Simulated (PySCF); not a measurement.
## Electronic structure of C4H11NOSi3 in real space

```
atom    x (Å)    y (Å)    z (Å)
   C   0.2773   2.6839  -1.0750
  Si  -0.2750   1.5739   0.3737
   C   0.8835   0.1197   0.3094
   C   1.6039  -0.8463   0.2246
   C   2.4071  -2.0467   0.1651
   N   3.6380  -1.8403  -0.3709
   O   2.0186  -3.1282   0.5489
  Si  -2.4631   0.7973   0.1842
  Si  -2.7579  -1.5000   0.1533
   H   0.1562   2.1705  -2.0251
   H   1.3212   2.9732  -0.9902
   H  -0.3155   3.5930  -1.1159
   H   0.0874   2.2588   1.6285
   H   3.9383  -0.9308  -0.6724
   H   4.2723  -2.6181  -0.4445
   H  -3.2329   1.4172   1.2788
   H  -3.0522   1.4236  -1.0158
   H  -1.4822  -2.2015   0.2621
   H  -3.6200  -1.9455   1.2513
   H  -3.4105  -1.9431  -1.0828
```

Geometry: GFN2-xTB.

These are results of PBE0/pcSseg-1, SCF density, gas phase, non-relativistic (PySCF 2.14.0), not measurements.

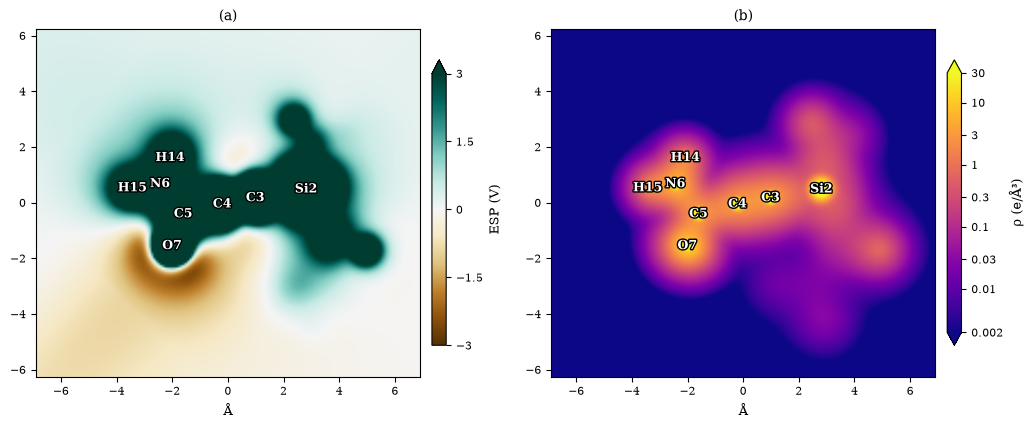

Figure 1. (a) molecular electrostatic potential; (b) electron density on the plane of atoms N6, C5 and O7.

Interpret the plot.

- The section cuts through Si, C, N, O and H sites.
- C–C (1.21 Å): ρ at the midpoint is about 2.7 e/Å³.
- C–O (1.21 Å): the density is about 3.3 e/Å³ at the midpoint.
- C–N (1.36 Å): ρ is about 2.3 e/Å³ halfway.
- C–Si (1.86 Å): ρ is about 0.9 e/Å³ halfway.
- N–H (1.00 Å): ρ at the midpoint is about 2.9 e/Å³.
- In this plane, outside the dense part of the molecule, the potential is most negative (−2.5 V) near O7.

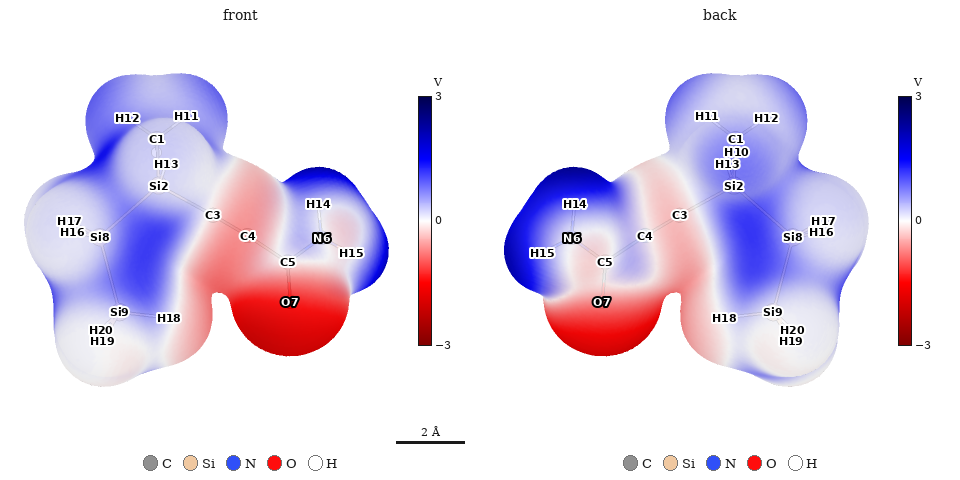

Figure 2. The electrostatic potential painted on the density surface at 0.002 e/bohr³, seen from the front and from behind; the colour scale runs from red (negative) to blue (positive).

Which sites attract a positive test charge, and which a negative one?

A positive charge is drawn to the negative regions and a negative charge to the positive ones. The most negative region (about −2.0 V, or −46 kcal/mol for a unit charge) lies over O7, the most positive (about +2.2 V, or +51 kcal/mol for a unit charge) over H14. O7 is a likely acceptor of a hydrogen bond.

How polar is the molecule by this calculation?

Its dipole moment is 4.04 D.

Run time: the PBE0/pcSseg-1 NMR shielding run behind this (20 atoms in its input) needed 71 s of wall time on one thread of Arm Neoverse V1, with a peak memory of 1.1 GiB. The host was shared with other jobs, which can slow a run.
